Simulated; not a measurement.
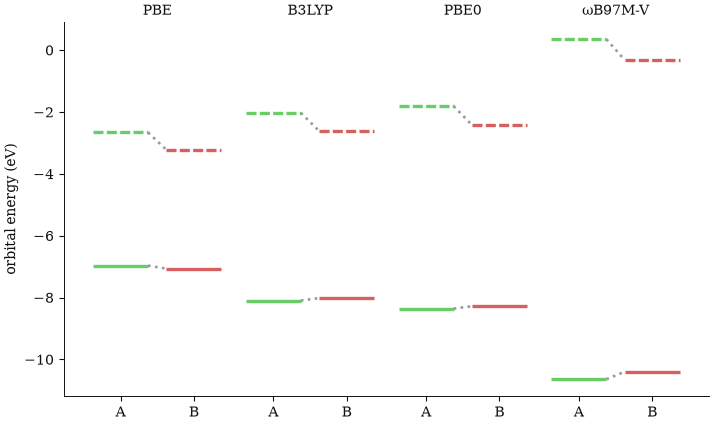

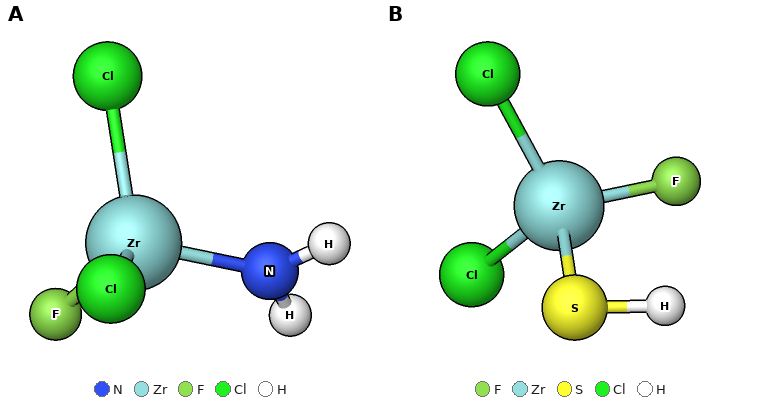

One change: A, ZrNH₂Cl₂F (SMILES [NH2][Zr]([F])([Cl])[Cl]), becomes B, ZrHSCl₂F (SMILES [F][Zr]([SH])([Cl])[Cl]). NH₂ on Zr is replaced by SH. HOMO (solid) and LUMO (dashed) computed in def2-TZVPP at PBE0-D4/def2-TZVP geometries, both minima by their frequencies, gas phase. Empty levels above zero depend strongly on the basis.

Q: What does the change do to HOMO and LUMO?

A: PBE: the HOMO falls by 0.10 eV, the LUMO falls by 0.56 eV, and the separation goes from 4.30 to 3.84 eV. B3LYP: the HOMO rises by 0.08 eV, the LUMO falls by 0.59 eV, and the separation goes from 6.07 to 5.40 eV. PBE0: the HOMO rises by 0.08 eV, the LUMO falls by 0.61 eV, and the separation goes from 6.55 to 5.86 eV. ωB97M-V: the HOMO rises by 0.24 eV, the LUMO falls by 0.67 eV, and the separation goes from 11.00 to 10.08 eV.

Q: Do the functionals agree on the effect?

A: Not on every direction; the HOMO shift lies between −0.10 and 0.24 eV and the LUMO shift between −0.67 and −0.56 eV, while the separations themselves differ by up to 6.7 eV between functionals.

Known limits of this run: core potentials past krypton.
